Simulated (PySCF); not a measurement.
```xyz
24
charge 0, multiplicity 1
Sn   -0.3707   -1.7453    0.2295
Sn   -3.6667   -1.7474    0.0802
Sn   -0.4321    3.8977   -0.0972
Sn   -2.0347    1.0702    0.0232
Sn    3.0873   -1.8564    0.3787
Sn    1.2390    1.0697    0.1571
S    -2.0314   -0.9095   -1.5370
S    -0.4976    0.2355    1.7315
S    -2.1714   -3.1189    1.2242
S     1.3179   -0.8881   -1.3521
S     1.2282   -3.1861    1.2052
S    -5.5302   -2.9451   -0.7811
S    -4.2095    0.3999    0.8975
S    -0.3492    1.9902   -1.6222
S    -2.5410    3.3275    0.7869
S    -0.5133    6.0471   -1.1065
S     1.5164    3.3561    1.0676
S     4.3653   -2.5307   -1.5414
S     3.3200    0.4680    1.0960
S     4.5118   -2.8438    2.0716
H     5.6698   -2.4291    1.6044
H     3.5968   -1.9639   -2.4437
H    -6.3015   -1.8901   -0.9188
H     0.7899    6.2042   -1.1486
```

What structure does this define?

The molecule is H4S14Sn6. This geometry has C1 symmetry. Coordination, clear cases only: 3 Sn square pyramidal; 1 Sn trigonal bipyramidal; 4 S trigonal pyramidal; 10 S bent.

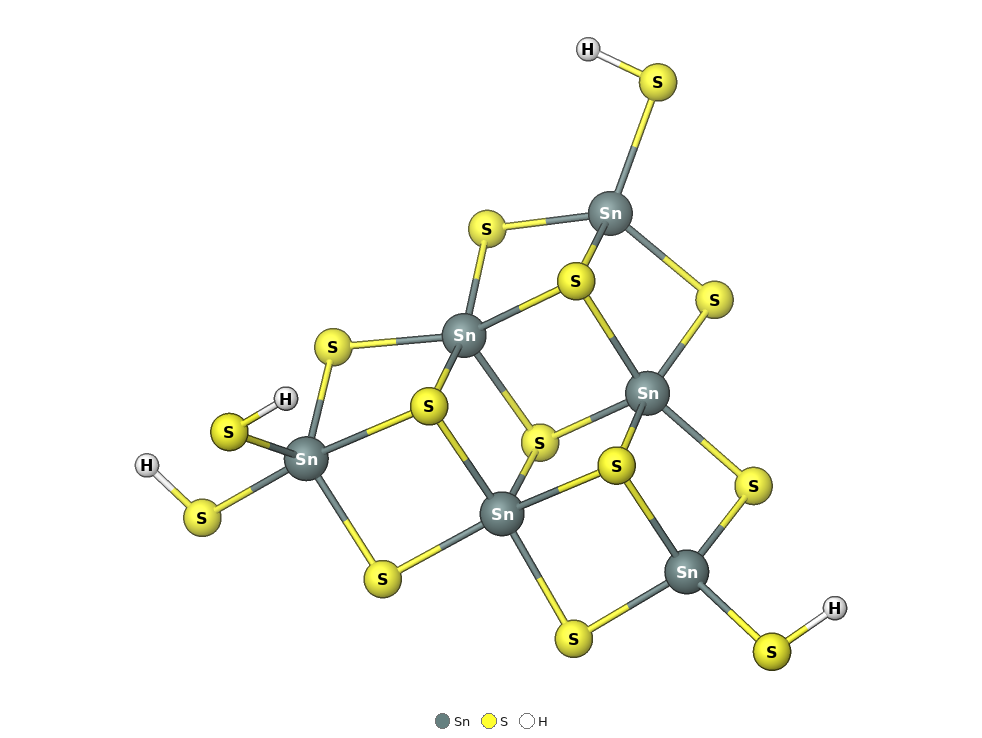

Figure made from data computed with PySCF.

Timing: the TDDFT PBE/def2-SVP run behind this (24 atoms in its input) took 3.7 min on one thread of Arm Neoverse N1, with a peak memory of 0.58 GiB. The host was shared, so the time is rough.
